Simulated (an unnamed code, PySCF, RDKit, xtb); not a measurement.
# ZnSi2NH6Cl: which of the isomers drawn lies lowest?

Which of a sample of isomers of ZnSi2NH6Cl is the most stable in the gas at 298.15 K, and what are its properties? The sample is small against all isomers, and the most stable one of this formula need not be in it. One structure proposed beforehand is put among the starts (marked given), to see whether the search confirms or beats it.

The funnel: GFN2-xTB relaxations, single points with a density functional, relaxations at PBE0-D4/def2-SVP, harmonic vibrations (at GFN2-xTB), and a last energy at a higher level. All values are calculated.

1 further run of the same task is left out (set aside as unsound or not needed).

### Step 1. Drawing up candidates

Isomers were drawn by moving bonds and hydrogen atoms under normal valences; this is a sample, not all of them. O–O, O–halogen and N–halogen bonds and N–N–N chains are not drawn. That gives 1 candidate.

```tsv
label	SMILES	spin
c223	[SiH3][N]([SiH3])[Zn][Cl]	singlet
```

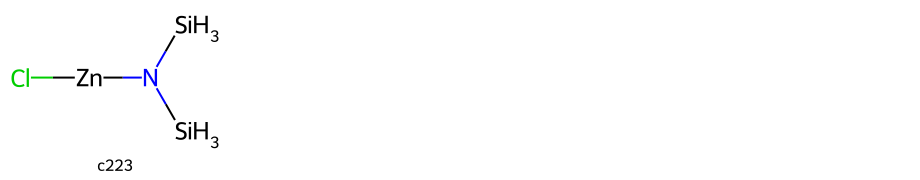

Structural formulas of the candidates.

Candidates are built by distance geometry, with a force field where one applies, in up to four conformers (letters a to d). 4 more come from a given structure, shaken or with two atoms exchanged.

### Step 2. First filter: tight binding

All 8 starts are relaxed the same way. One of them, c501 (given structure with two atoms exchanged), in full:

File start.xyz:

```xyz
11
c501
Cl    -0.214300    -0.282900     0.891700
N      1.739300     2.742900     0.095100
Si    -1.464000     0.263000    -0.175500
Si     0.891500    -1.236500    -0.121900
Zn     0.950400     1.491800     1.826000
H     -2.466300     1.124600     0.592800
H     -2.192800    -0.833100    -0.781200
H     -0.899700     1.165000    -1.256600
H      2.021200    -1.718800     0.782200
H      0.221200    -2.381100    -0.682300
H      1.478900    -0.391700    -1.149800
```

The run is started by

```sh
xtb start.xyz --gfn 2 --opt
```

The program printed, cut to the lines that bear on the results:

```text
* xtb version 6.7.1
[...]
          :  # basis functions                  44          :
[...]
          :  # electrons                        28          :
[...]
          :  Hamiltonian                  GFN2-xTB          :
[...]
          :  net charge                          0          :
          :  unpaired electrons                  0          :
[...]
   *** convergence criteria satisfied after 53 iterations ***
[...]
   *** GEOMETRY OPTIMIZATION CONVERGED AFTER 59 ITERATIONS ***
[...]
   *** convergence criteria satisfied after 3 iterations ***
[...]
         ::                     SUMMARY                     ::
         :::::::::::::::::::::::::::::::::::::::::::::::::::::
         :: total energy             -14.614039846661 Eh    ::
         :: gradient norm              0.000327404258 Eh/a0 ::
         :: HOMO-LUMO gap              2.894969063592 eV    ::
         ::.................................................::
         :: SCC energy               -14.702652673169 Eh    ::
         :: -> isotropic ES            0.092181173286 Eh    ::
         :: -> anisotropic ES          0.006549476961 Eh    ::
         :: -> anisotropic XC          0.002873101069 Eh    ::
         :: -> dispersion             -0.009477211958 Eh    ::
         :: repulsion energy           0.088612826508 Eh    ::
         :: add. restraining           0.000000000000 Eh    ::
         :: total charge              -0.000000000000 e     ::
         :::::::::::::::::::::::::::::::::::::::::::::::::::::
[...]
        14        2.0000           -0.3828481             -10.4178 (HOMO)
        15                         -0.2764599              -7.5229 (LUMO)
[...]
     #   Z          covCN         q      C6AA      α(0)
     1  17          0.772    -0.235   106.418    15.780
     2   7          2.423    -0.483    32.908     8.518
     3  14          3.910     0.497    96.800    18.816
     4  14          3.892     0.496    96.822    18.819
     5  30          1.873     0.310   121.430    21.526
     6   1          0.916    -0.103     5.686     3.730
     7   1          0.917    -0.097     5.454     3.653
     8   1          0.919    -0.093     5.325     3.609
     9   1          0.916    -0.103     5.676     3.726
    10   1          0.917    -0.096     5.441     3.648
    11   1          0.919    -0.093     5.321     3.608
[...]
     #   Z sym  total        # sym  WBO       # sym  WBO       # sym  WBO
 ---------------------------------------------------------------------------
     1  17      1.227 --     5      0.950     2      0.232
     2   7      3.283 --     3      1.020     4      1.017     5      0.823
                             1      0.232
     3  14      3.722 --     2      1.020     8      0.892     7      0.887
                             6      0.863
     4  14      3.719 --     2      1.017    11      0.893    10      0.888
                             9      0.866
     5  30      1.880 --     1      0.950     2      0.823
     6   1      0.989 --     3      0.863
     7   1      0.990 --     3      0.887
     8   1      0.989 --     3      0.892
     9   1      0.989 --     4      0.866
    10   1      0.990 --     4      0.888
[...]
molecular dipole:
                 x           y           z       tot (Debye)
 q only:        0.017      -0.126      -1.121
   full:       -0.045      -0.224      -0.851       2.240
molecular quadrupole (traceless):
[...]
          | TOTAL ENERGY              -14.614039846661 Eh   |
          | GRADIENT NORM               0.000327404258 Eh/α |
          | HOMO-LUMO GAP               2.894969063592 eV   |
           -------------------------------------------------
[...]
```

### Step 3. The minima found

8 of the 8 relaxations converged; the search merged 6 into others by its test of bonds and energy. 2 distinct structures remain:

```tsv
label	start	SMILES after	spin	energy (kcal/mol)
c627	altered	[SiH3][NH][Si]1[Cl][ZnH2]1 ‡	singlet	0.0
c223b	drawn	[SiH3][N]([SiH3])[Zn][Cl]	singlet	9.4
```

‡ marks the bonded skeleton alone, with all bonds drawn single: no Lewis structure was assigned that passes a check against the bond lengths.

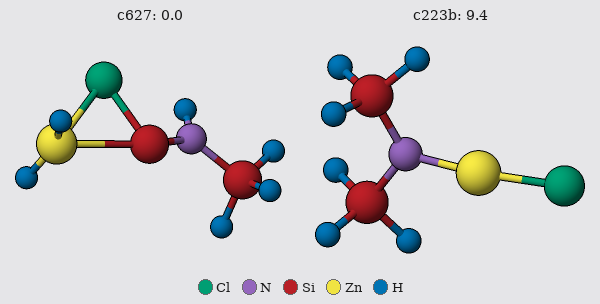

The 2 lowest minima that did not fall apart, with their GFN2-xTB energies in kcal/mol.

### Step 4. Second filter: single points

A choice of the minima (the low ones first, few conformers of a pattern, up to a cap) and the lowest that fell apart get a single point at r2SCAN-D4/def2-SVP on the tight-binding geometry, and one at HF/STO-3G for comparison. Some singlets are also tried as triplets at the same geometry (label ending in t). The first, c223b:

File input.yaml:

```yaml
crystal:
  periodic: [false, false, false]
  atoms:
    - {symbol: Cl, position_ang: [-4.233612, 0.036618, -4.822430]}
    - {symbol: N, position_ang: [-2.477651, 0.865841, -1.415298]}
    - {symbol: Si, position_ang: [-2.558453, -0.260496, -0.095230]}
    - {symbol: Si, position_ang: [-1.462818, 2.271225, -1.302972]}
    - {symbol: Zn, position_ang: [-3.183452, 0.388273, -3.066785]}
    - {symbol: H, position_ang: [-1.287222, -0.980293, 0.042230]}
    - {symbol: H, position_ang: [-3.643784, -1.201830, -0.413062]}
    - {symbol: H, position_ang: [-2.848390, 0.500197, 1.118490]}
    - {symbol: H, position_ang: [-0.047279, 1.884486, -1.337148]}
    - {symbol: H, position_ang: [-1.778490, 2.945938, -0.045125]}
    - {symbol: H, position_ang: [-1.786651, 3.115378, -2.464964]}
basis:
  gaussian:
    orbitals: def2-SVP
hamiltonian:
  xc: r2scan
  dispersion: d4
scf:
  lower_state_search: off
output: {orbitals: {seedname: orbitals}}
```

The run is started by

```sh
dft run input.yaml --threads 2 --pin off --max-ram 6090MiB --events-out events.jsonl --progress --plain --runs-dir runs
```

The program printed, cut to the lines that bear on the results:

```text
Warning: RAYON_NUM_THREADS=2 ignored (pool sized by the plan → 2); use --threads N
Functional definition: r2SCAN
  name "r2SCAN"
[...]
1465 factors; their error is unknown
[...]
mean field -78267.59574088 eV, -2876.2810917956 hartree, gradient 4.7e-6 eV, S^2 0.000000; 0 other end points of the search recorded, 0 dependent functions left out
reference -78267.59575616 eV, -2876.2810923570 hartree; 44, 44 occupied and 85, 85 virtual orbitals, 1465 factors
Total energy: -78267.67425739 eV, -2876.2839772242 hartree
Checks for a lower state left out: stability, starts, cluster_reference, orbital_swaps, neighbouring_geometries, increment
```

Wall time 3.3 s (2 threads of Arm Neoverse V2, shared host); peak memory 0.18 GiB.

Relative energies in kcal/mol, each column from its lowest structure that stays in one piece:

```tsv
label	SMILES	spin	GFN2-xTB	HF/STO-3G	r2SCAN-D4/def2-SVP
c223b	[SiH3][N]([SiH3])[Zn][Cl]	singlet	9.4	0.0	0.0
c627	[SiH3][NH][Si]1[Cl][ZnH2]1 ‡	singlet	0.0	109.5	51.1
c223bt	[SiH3][N]([SiH3])[Zn][Cl]	triplet	–	–	98.1
c627t	[SiH3][NH][Si]1[Cl][ZnH2]1 ‡	triplet	–	–	114.8
```

‡ marks the bonded skeleton alone, with all bonds drawn single: no Lewis structure was assigned that passes a check against the bond lengths.

### Step 5. Third filter: density-functional geometries

3 candidates are relaxed at PBE0-D4/def2-SVP (chosen among the lowest in one piece, with other spins of them). The first, c223b:

Changes to input.yaml since step 4:

```diff
@@ -15,9 +15,5 @@
 basis:
-  gaussian:
-    orbitals: def2-SVP
-hamiltonian:
-  xc: r2scan
-  dispersion: d4
-scf:
-  lower_state_search: off
-output: {orbitals: {seedname: orbitals}}
+  gaussian: {orbitals: def2-SVP}
+hamiltonian: {xc: pbe0, dispersion: d4}
+scf: {lower_state_search: off}
+relax: {f_tol: 0.006}
```

The run is started by

```sh
dft run input.yaml --threads 2 --pin off --max-ram 6090MiB --events-out events.jsonl --progress --plain --runs-dir runs
```

The program printed, cut to the lines that bear on the results:

```text
Warning: RAYON_NUM_THREADS=2 ignored (pool sized by the plan → 2); use --threads N
[...]
Functional definition: PBE0
  name "PBE0"
[...]
1312 factors; integrals over basis functions are off by at most 6.0e-4 eV
[...]
mean field -78251.58008343 eV, -2875.6925272402 hartree, gradient 3.1e-6 eV, S^2 0.000000; 0 other end points of the search recorded, 0 dependent functions left out
[...]
reference -78251.58012073 eV, -2875.6925286107 hartree; 44, 44 occupied and 85, 85 virtual orbitals, 1312 factors
relax step   1: F+E_penalty+E_count = -78251.85145684 eV  Δ(F+E_penalty+E_count) = +0.000e0 eV  max|allowed force component| = 9.402e-1 eV/Å  Δτ_max = 0.0000 Å  (15 SCF iters, accepted)
[...]
relax step   4: F+E_penalty+E_count = -78251.99496865 eV  Δ(F+E_penalty+E_count) = -4.100e-3 eV  max|allowed force component| = 5.044e-2 eV/Å  Δτ_max = 0.0535 Å  (20 SCF iters, accepted)
[...]
Atom 2 at    -2.538710    -0.313124    -0.121686 Å, force    -0.001847     0.001384    -0.002964 eV/Å
Atom 3 at    -1.420867     2.268497    -1.345750 Å, force    -0.003413    -0.000974    -0.001980 eV/Å
Atom 4 at    -3.349654     0.515529    -2.959266 Å, force     0.000329     0.000509     0.001279 eV/Å
Atom 5 at    -1.220277    -0.933601     0.223958 Å, force    -0.000496    -0.000557     0.000245 eV/Å
Atom 6 at    -3.472985    -1.402444    -0.555749 Å, force     0.000695    -0.000961     0.000629 eV/Å
Atom 7 at    -3.087257     0.308541     1.125441 Å, force     0.000318    -0.000519     0.000128 eV/Å
Atom 8 at     0.028432     1.950341    -1.143147 Å, force    -0.000118     0.000809    -0.000235 eV/Å
Atom 9 at    -1.842690     3.183781    -0.238040 Å, force     0.000892    -0.000094     0.000091 eV/Å
Atom 10 at    -1.565143     3.003085    -2.644775 Å, force     0.001485     0.000274    -0.000172 eV/Å
Dipole moment:     0.100005     0.033504     0.161954 e Å
Checks for a lower state left out: stability, starts, cluster_reference, orbital_swaps, neighbouring_geometries, increment
```

Wall time 41 s (2 threads of Arm Neoverse V2, shared host); peak memory 0.31 GiB.

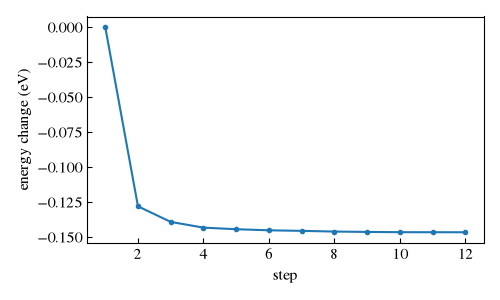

Energy along the run, all evaluated steps.

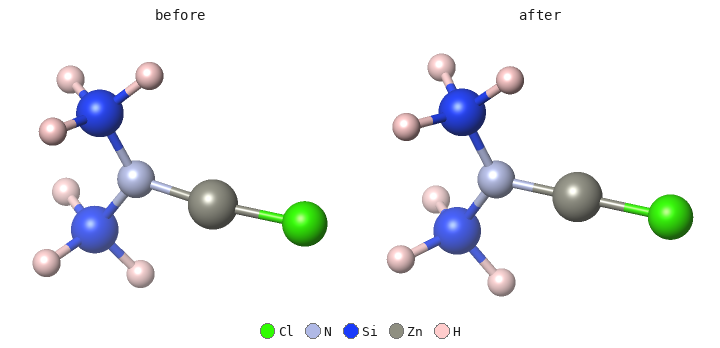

Before and after, at one scale.

After the run. Bond lengths: N2–Si3 1.742 Å, N2–Si4 1.742 Å, Cl1–Zn5 2.097 Å, N2–Zn5 1.828 Å, Si3–H6 1.498 Å, Si3–H7 1.499 Å, Si3–H8 1.498 Å, Si4–H9 1.498 Å, Si4–H10 1.498 Å, Si4–H11 1.499 Å. Some angles: Si3–N2–Si4 123.4°, Si3–N2–Zn5 118.3°, Si4–N2–Zn5 118.3°, Cl1–Zn5–N2 180.0°, N2–Si3–H6 112.2°, N2–Si3–H7 108.0°, N2–Si3–H8 112.2°, N2–Si4–H9 112.2°, N2–Si4–H10 112.2°, N2–Si4–H11 108.0°.

### Step 6. Ranking at PBE0-D4/def2-SVP

```tsv
label	spin	r2SCAN-D4/def2-SVP (kcal/mol)	PBE0-D4/def2-SVP, relaxed (kcal/mol)	time	note
c223b	singlet	0.0	0.0	41 s	
c627	singlet	51.1	9.3	2.3 min	rearranged to [SiH3][NH][SiH]([Cl])[ZnH] ‡
c223bt	triplet	98.1	65.5	3.6 min
```

‡ marks the bonded skeleton alone, with all bonds drawn single: no Lewis structure was assigned that passes a check against the bond lengths.

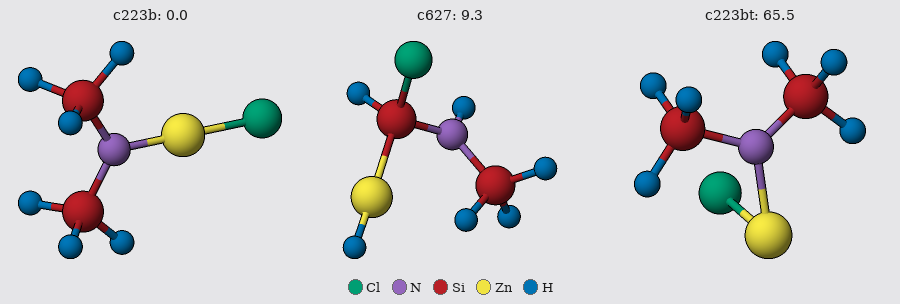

The relaxed structures, with energies at PBE0-D4/def2-SVP in kcal/mol.

### Step 7. Harmonic analysis of the finalists

The lowest few go on as finalists. In this search the thermal terms come from GFN2-xTB at its own nearest minimum. The first, c223b:

File start.xyz:

```xyz
11
c223b
Cl    -4.432580     0.150660    -4.717365
N     -2.406072     0.834071    -1.425915
Si    -2.538710    -0.313124    -0.121686
Si    -1.420867     2.268497    -1.345750
Zn    -3.349654     0.515529    -2.959266
H     -1.220277    -0.933601     0.223958
H     -3.472985    -1.402444    -0.555749
H     -3.087257     0.308541     1.125441
H      0.028432     1.950341    -1.143147
H     -1.842690     3.183781    -0.238040
H     -1.565143     3.003085    -2.644775
```

The run is started by

```sh
xtb start.xyz --gfn 2 --ohess tight
```

The program printed, cut to the lines that bear on the results:

```text
* xtb version 6.7.1
[...]
          :  # basis functions                  44          :
[...]
          :  # electrons                        28          :
[...]
          :  Hamiltonian                  GFN2-xTB          :
[...]
          :  net charge                          0          :
          :  unpaired electrons                  0          :
[...]
   *** convergence criteria satisfied after 15 iterations ***
[...]
   *** GEOMETRY OPTIMIZATION CONVERGED AFTER 7 ITERATIONS ***
[...]
   *** convergence criteria satisfied after 3 iterations ***
[...]
         ::                     SUMMARY                     ::
         :::::::::::::::::::::::::::::::::::::::::::::::::::::
         :: total energy             -14.613982900995 Eh    ::
         :: gradient norm              0.000337435048 Eh/a0 ::
         :: HOMO-LUMO gap              2.882346999425 eV    ::
         ::.................................................::
         :: SCC energy               -14.702860485781 Eh    ::
         :: -> isotropic ES            0.092810033992 Eh    ::
         :: -> anisotropic ES          0.006570066022 Eh    ::
         :: -> anisotropic XC          0.002837940557 Eh    ::
         :: -> dispersion             -0.009473599601 Eh    ::
         :: repulsion energy           0.088877584786 Eh    ::
         :: add. restraining           0.000000000000 Eh    ::
         :: total charge              -0.000000000000 e     ::
         :::::::::::::::::::::::::::::::::::::::::::::::::::::
[...]
        14        2.0000           -0.3813127             -10.3760 (HOMO)
        15                         -0.2753889              -7.4937 (LUMO)
[...]
molecular dipole:
                 x           y           z       tot (Debye)
 q only:        0.582       0.195       0.942
   full:        0.440       0.146       0.709       2.155
molecular quadrupole (traceless):
[...]
          | TOTAL ENERGY              -14.613982900984 Eh   |
          | TOTAL ENTHALPY            -14.550836752099 Eh   |
          | TOTAL FREE ENERGY         -14.596927675262 Eh   |
          | GRADIENT NORM               0.000337412731 Eh/α |
[...]
```

### Step 8. Thermal terms of the finalists

As xtb prints them, at 298.15 K, with its own treatment of low modes:

```tsv
label	SMILES	spin	lowest mode (cm⁻¹)	zero-point (kcal/mol)	G − E (kcal/mol)
c223b	[SiH3][N]([SiH3])[Zn][Cl]	singlet	42i	33.1	10.7
c627	[SiH3][NH][SiH]([Cl])[ZnH] ‡	singlet	44	33.9	11.0
c223bt	[SiH3][N]([SiH3])[Zn][Cl]	triplet	50	33.0	9.8
```

‡ marks the bonded skeleton alone, with all bonds drawn single: no Lewis structure was assigned that passes a check against the bond lengths.

c223b keeps an imaginary mode, a small one that points to a nearly free motion; the harmonic terms are rough for it.

### Step 9. The final energy

Single points at CCSD(T)/def2-SVP + MP2/def2-TZVPP - MP2/def2-SVP on the refined geometries decide the order.

c223b, CCSD(T)/def2-SVP:

File input.yaml:

```yaml
basis:
  gaussian: {orbitals: def2-SVP}
crystal:
  periodic: [false, false, false]
  atoms:
    - symbol: Cl
      position_ang: [-4.432580, 0.150660, -4.717365]
    - symbol: "N"
      position_ang: [-2.406072, 0.834071, -1.425915]
    - symbol: Si
      position_ang: [-2.538710, -0.313124, -0.121686]
    - symbol: Si
      position_ang: [-1.420867, 2.268497, -1.345750]
    - symbol: Zn
      position_ang: [-3.349654, 0.515529, -2.959266]
    - symbol: H
      position_ang: [-1.220277, -0.933601, 0.223958]
    - symbol: H
      position_ang: [-3.472985, -1.402444, -0.555749]
    - symbol: H
      position_ang: [-3.087257, 0.308541, 1.125441]
    - symbol: H
      position_ang: [0.028432, 1.950341, -1.143147]
    - symbol: H
      position_ang: [-1.842690, 3.183781, -0.238040]
    - symbol: H
      position_ang: [-1.565143, 3.003085, -2.644775]
magnetization: {spin_polarized: false, initial_magnetization: 0}
correlation: {method: ccsd_t, frozen_orbitals: {Cl: 5, Si: 5, H: 0, Zn: 5, "N": 1}}
```

The run is started by

```sh
dft run input.yaml --threads 2 --pin off --max-ram 6090MiB --events-out events.jsonl --progress --plain --runs-dir runs
```

The program printed, cut to the lines that bear on the results:

```text
Warning: RAYON_NUM_THREADS=2 ignored (pool sized by the plan → 2); use --threads N
Functional definition: HF
  name "HF"
[...]
1236 factors; integrals over basis functions are off by at most 1.1e-3 eV
[...]
mean field -78167.72900340 eV, -2872.6110568852 hartree, gradient 2.5e-6 eV, S^2 0.000000; 0 other end points of the search recorded, 0 dependent functions left out
21 core orbitals not correlated, not the lowest: weight in the atoms' cores, before any rotation towards them, 1.000 or more for the frozen orbitals, at most 0.000 for the correlated occupied ones
reference -78167.72900340 eV, -2872.6110568852 hartree; 23, 23 occupied and 85, 85 virtual orbitals, 1236 factors
second order -23.60841142 eV of doubles, -0.00000000 eV of singles
cycle   1  -23.50713650 eV  change    1.0e-1 eV  update   1.3e-1
[...]
cycle  10  -24.44018569 eV  change   -2.0e-5 eV  update   1.1e-5
perturbative correction -0.66446393 eV, -0.0244185989 hartree
Total energy: -78192.83365301 eV, -2873.5336357419 hartree
```

Wall time 28 s (2 threads of Arm Neoverse V2, shared host); peak memory 0.78 GiB.

### Step 10. c223b at MP2/def2-TZVPP

Changes to input.yaml since step 9:

```diff
@@ -1,3 +1 @@
-basis:
-  gaussian: {orbitals: def2-SVP}
 crystal:
@@ -7,3 +5,3 @@
       position_ang: [-4.432580, 0.150660, -4.717365]
-    - symbol: "N"
+    - symbol: N
       position_ang: [-2.406072, 0.834071, -1.425915]
@@ -27,3 +25,4 @@
       position_ang: [-1.565143, 3.003085, -2.644775]
-magnetization: {spin_polarized: false, initial_magnetization: 0}
-correlation: {method: ccsd_t, frozen_orbitals: {Cl: 5, Si: 5, H: 0, Zn: 5, "N": 1}}
+basis:
+  gaussian: {orbitals: def2-TZVPP}
+correlation: {method: mp2, frozen_orbitals: {Cl: 5, Si: 5, H: 0, Zn: 5, "N": 1}}
```

The run is started by

```sh
dft run input.yaml --threads 2 --pin off --max-ram 6090MiB --events-out events.jsonl --progress --plain --runs-dir runs
```

The program printed:

```text
Warning: RAYON_NUM_THREADS=2 ignored (pool sized by the plan → 2); use --threads N
[... 2 set-up lines as earlier in the session ...]
  exchange = exact_x
  correlation = 0
1827 factors; integrals over basis functions are off by at most 1.3e-3 eV
mean field evaluation 1: about -78181.5277 eV, gradient 4.2e1 eV
mean field evaluation 2: about -78181.9450 eV, gradient 4.2e1 eV
mean field evaluation 4: about -78186.1195 eV, gradient 6.1e0 eV
mean field evaluation 8: about -78186.2068 eV, gradient 7.3e-1 eV
mean field -78186.20800272 eV, -2873.2901475849 hartree, gradient 3.4e-6 eV, S^2 0.000000; 0 other end points of the search recorded, 0 dependent functions left out
21 core orbitals not correlated, not the lowest: weight in the atoms' cores, before any rotation towards them, 1.000 or more for the frozen orbitals, at most 0.000 for the correlated occupied ones
reference -78186.20800272 eV, -2873.2901475849 hartree; 23, 23 occupied and 261, 261 virtual orbitals, 1827 factors
second order -40.32974770 eV of doubles, -0.00000000 eV of singles
Total energy: -78226.53775042 eV, -2874.7722384763 hartree
```

Wall time 11 s (2 threads of Arm Neoverse V2, shared host); peak memory 0.94 GiB.

[end of part 1 of 2]
